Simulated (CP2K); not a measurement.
**doublet C2H6S+: a chain of runs**

Aim: a series of 9 runs (U-revPBE/def2-SVP, revPBE/def2-SVPD, U-revPBE/def2-SVPD, revPBE/def2-TZVP, U-revPBE/def2-TZVP, revPBE/def2-TZVPD, U-revPBE/def2-TZVPD, revPBE/def2-QZVP, and more) of C2H6S. 

Program for the calculation: CP2K 2026.2.

1 further run of the same task is left out (set aside as unsound or not needed).

**1. Starting point**

The species is C2H6S+ (9 atoms), meant as a doublet with charge +1. SMILES of the parent species: `CSC`. The shape is that of a PBE0-D4/def2-TZVP optimisation. That shape belongs to the parent species and isn't relaxed for this state.

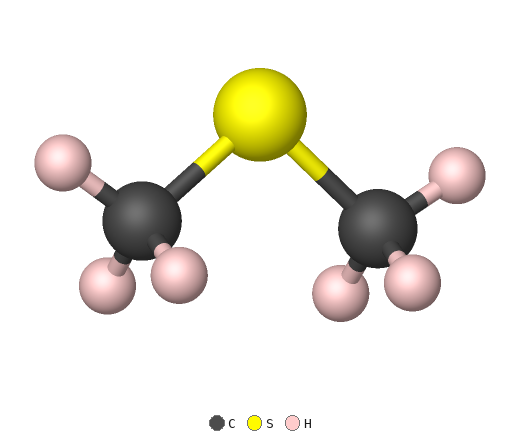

Viewed from a chosen angle; carbon dark grey, sulfur yellow, hydrogen pink.

**2. Energy and gradient at U-revPBE/def2-SVP (run 1)**

molecule.inp

```
&GLOBAL
  PROJECT_NAME molecule
  RUN_TYPE ENERGY_FORCE
  PRINT_LEVEL MEDIUM
&END
&FORCE_EVAL
  METHOD QS
  &DFT
    BASIS_SET_FILE_NAME ./def2_svp.basis
    POTENTIAL_FILE_NAME POTENTIAL
    CHARGE 1
    MULTIPLICITY 2
    LSD T
    &QS
      METHOD GAPW
      EPS_DEFAULT 1.0E-10
    &END
    &MGRID
      CUTOFF 280
      REL_CUTOFF 50
      NGRIDS 4
    &END
    &POISSON
      PERIODIC NONE
      POISSON_SOLVER MULTIPOLE
    &END
    &SCF
      SCF_GUESS ATOMIC
      EPS_SCF 1.0E-06
      MAX_SCF 40
      &OT
        MINIMIZER DIIS
        PRECONDITIONER FULL_SINGLE_INVERSE
      &END
      &OUTER_SCF
        EPS_SCF 1.0E-06
        MAX_SCF 10
      &END
    &END
    &XC
      &XC_FUNCTIONAL
        &PBE
          PARAMETRIZATION REVPBE
        &END
      &END
    &END
    &PRINT
      &MOMENTS
        PERIODIC F
        REFERENCE COM
        MAX_MOMENT 1
      &END
      &MO_CUBES
        NLUMO 5
        NHOMO -1
        WRITE_CUBE F
      &END
      &HIRSHFELD OFF
      &END
    &END
  &END
  &SUBSYS
    &CELL
      ABC 10.9 11.7 11.4
      PERIODIC NONE
    &END
    &COORD
      UNIT bohr
      C     -0.8974309     1.9783543    -1.3842244
      S      1.5618586    -0.3503552    -1.5798110
      C      0.9875709    -2.0095348     1.3229973
      H     -2.7614568     1.0945294    -1.3354695
      H     -0.7647722     3.1482837    -3.0753403
      H     -0.6564909     3.1824878     0.2741993
      H     -0.8962971    -2.8512188     1.3426504
      H      2.3863462    -3.5173472     1.4501758
      H      1.2081019    -0.7630714     2.9526971
    &END
    &TOPOLOGY
      &CENTER_COORDINATES
      &END
    &END
    &KIND C
      BASIS_SET def2-SVP
      POTENTIAL ALL
    &END
    &KIND S
      BASIS_SET def2-SVP
      POTENTIAL ALL
    &END
    &KIND H
      BASIS_SET def2-SVP
      POTENTIAL ALL
    &END
  &END
  &PRINT
    &FORCES ON
    &END
  &END
&END
```

Launch:

```sh
$ OMP_NUM_THREADS=2 cp2k.psmp -i molecule.inp -o molecule.out
```

The program printed:

```text
CP2K| version string:                                       CP2K version 2026.2
 CP2K| Input file name                                              molecule.inp

[... 295 lines left out ...]
  Decoupling Energy:                                               0.0797439657
[... 148 lines left out ...]
  Decoupling Energy:                                               0.0805830987
[... 148 lines left out ...]
  Decoupling Energy:                                               0.0759824965
[... 173 lines left out ...]
  Decoupling Energy:                                               0.0752787738
[... 148 lines left out ...]
  Decoupling Energy:                                               0.0752044263
[... 160 lines left out ...]
  Core Hamiltonian energy:                                   -148.56643774634387
[... 161 lines left out ...]
  Decoupling Energy:                                               0.0760402993
[... 148 lines left out ...]
  Decoupling Energy:                                               0.0760302287
[... 158 lines left out ...]
  Exchange-correlation energy:                                 -9.31991799910233
[... 1 line left out ...]
  GAPW| Exc from hard and soft atomic rho1:                   -28.84334249075306
  GAPW| local Eh = 1 center integrals:                        -28.47521220266723

  Total energy:                                              -474.35257603870599

  outer SCF iter =   11 RMS gradient =   0.81E+00 energy =       -474.3525760387
  outer SCF loop FAILED to converge after   11 iterations or  440 steps

 *******************************************************************************
 *   ___                                                                       *
 *  /   \                                                                      *
 * [ABORT]                                                                     *
 *  \___/     SCF run NOT converged. To continue the calculation regardless,   *
 *    |             please set the keyword IGNORE_CONVERGENCE_FAILURE.         *
 *  O/|                                                                        *
 * /| |                                                                        *
 * / \                                                            qs_scf.F:702 *
 *******************************************************************************

 ===== Routine Calling Stack =====

            4 scf_env_do_scf
            3 qs_energies
            2 qs_forces
            1 CP2K

Program received signal SIGABRT: Process abort signal.
```

Run time: 11 min. Hardware: 2 threads of Arm Neoverse V1, shared host; peak memory 1 GiB.

No converged result was reached.

**3. Singlet neutral C2H6S: energy and gradient at revPBE/def2-SVPD (run 2)**

job.inp

```
&global
  project_name job
  run_type ENERGY_FORCE
  print_level MEDIUM
&end global

&force_eval
  method QS
  &dft
    basis_set_file_name ./def2_svpd.basis
    potential_file_name POTENTIAL
    # Quickstep
    &qs
      method GAPW
      eps_default 1.0E-10
    &end qs
    &mgrid
      cutoff 280
      rel_cutoff 50
      ngrids 4
    &end mgrid
    &poisson
      periodic NONE
      poisson_solver MULTIPOLE
    &end poisson
    # SCF settings
    &scf
      scf_guess ATOMIC
      eps_scf 1.0E-06
      max_scf 100
      added_mos 10
      &diagonalization
        algorithm STANDARD
      &end diagonalization
      &mixing
        method DIRECT_P_MIXING
        alpha 0.4
      &end mixing
    &end scf
    &xc
      &xc_functional
        &pbe
          parametrization REVPBE
        &end pbe
      &end xc_functional
    &end xc
    # extra output
    &print
      &moments
        periodic F
        reference COM
        max_moment 1
      &end moments
      &mo ON
        energies T
        occupation_numbers T
        ndigits 6
        &each
          qs_scf 0
        &end each
        add_last NUMERIC
      &end mo
      &hirshfeld OFF
      &end hirshfeld
    &end print
  &end dft
  &subsys
    # box in angstrom
    &cell
      abc 10.9 11.7 11.4
      periodic NONE
    &end cell
    &coord
      UNIT bohr
      C     -0.8974309     1.9783543    -1.3842244
      S      1.5618586    -0.3503552    -1.5798110
      C      0.9875709    -2.0095348     1.3229973
      H     -2.7614568     1.0945294    -1.3354695
      H     -0.7647722     3.1482837    -3.0753403
      H     -0.6564909     3.1824878     0.2741993
      H     -0.8962971    -2.8512188     1.3426504
      H      2.3863462    -3.5173472     1.4501758
      H      1.2081019    -0.7630714     2.9526971
    &end coord
    &topology
      &center_coordinates
      &end center_coordinates
    &end topology
    &kind C
      basis_set def2-SVPD
      potential ALL
    &end kind
    &kind S
      basis_set def2-SVPD
      potential ALL
    &end kind
    &kind H
      basis_set def2-SVPD
      potential ALL
    &end kind
  &end subsys
  # extra output
  &print
    &forces ON
    &end forces
  &end print
&end force_eval
```

Launch:

```sh
$ OMP_NUM_THREADS=2 cp2k.psmp -i job.inp -o job.out
```

The program printed:

```text
CP2K| version string:                                       CP2K version 2026.2
[...]
 GLOBAL| Method name                                                        CP2K
[...]
 GLOBAL| Run type                                                   ENERGY_FORCE
[...]
 DFT| Spin restricted Kohn-Sham (RKS) calculation                            RKS
 DFT| Multiplicity                                                             1
[...]
 DFT| Charge                                                                   0
[...]
 FUNCTIONAL| PBE:
 QS| Method:                                                                GAPW
[...]
 QS| Density cutoff [a.u.]:                                                140.0
[...]
 QS| Relative density cutoff [a.u.]:                                        25.0
[...]
                             - Atoms:                                          9
[...]
                             - Spherical basis functions:                    115
[...]
 Number of electrons:                                                         34
[...]
     1 P_Mix/Diag. 0.40E+00    0.9     0.81294793      -478.0237787539 -4.78E+02
[...]
    13 DIIS/Diag.  0.94E-06    0.9     0.00000073      -477.7378421631 -2.84E-12
  *** SCF run converged in    13 steps ***
[...]
  Overlap energy of the core charge distribution:               0.00000510083522
  Self energy of the core charge distribution:               -238.63182912015878
  Core Hamiltonian energy:                                   -239.70235276330587
  Hartree energy:                                              66.87492455165670
  Exchange-correlation energy:                                 -9.57344658066373
[...]
                     Mulliken Population Analysis
 #  Atom  Element  Kind  Atomic population                           Net charge
       1     C        1          5.759582                              0.240418
       2     S        2         16.532768                             -0.532768
       3     C        1          5.759479                              0.240521
       4     H        3          0.977014                              0.022986
       5     H        3          1.019284                             -0.019284
       6     H        3          0.977605                              0.022395
       7     H        3          0.977602                              0.022398
       8     H        3          1.019358                             -0.019358
       9     H        3          0.977310                              0.022690
 # Total charge                             34.000000                  0.000000
[...]
 ENERGY| Total FORCE_EVAL ( QS ) energy [hartree]           -477.737842163089454
 FORCES| Atomic forces [hartree/bohr]
 FORCES|   Atom     x               y               z               |f|
 FORCES|      1 -4.81986940E-04  7.93343177E-04 -4.64206920E-04   1.03787903E-03
 FORCES|      2  1.14349386E-02 -2.50334450E-03 -1.16735181E-02   1.65316539E-02
 FORCES|      3  3.20810611E-04 -7.77300473E-04  6.19762927E-04   1.04461551E-03
 FORCES|      4 -1.01764571E-02 -3.84740989E-03  2.64334654E-04   1.08826796E-02
 FORCES|      5  2.49229737E-04  6.21287414E-03 -8.36967812E-03   1.04265734E-02
 FORCES|      6  5.67618285E-04  6.79210064E-03  8.46468326E-03   1.08676439E-02
 FORCES|      7 -9.77490937E-03 -4.77865019E-03  8.95685930E-04   1.09172617E-02
 FORCES|      8  6.86231476E-03 -7.77273124E-03  1.12038984E-03   1.04289016E-02
 FORCES|      9  9.93444953E-04  5.86360475E-03  9.10304818E-03   1.08735587E-02
 FORCES| Sum    -4.99641249E-06 -1.75135922E-05 -3.94983704E-05
 FORCES| Total atomic force                                       4.34949574E-05
[...]
```

Run time: 14 s. Hardware: 2 threads of Arm Neoverse V1, shared host; peak memory 0.82 GiB.

Runs 3 to 4 aren't shown in full; the table further down has their settings and results.

(Continued in part 2 of 2.)
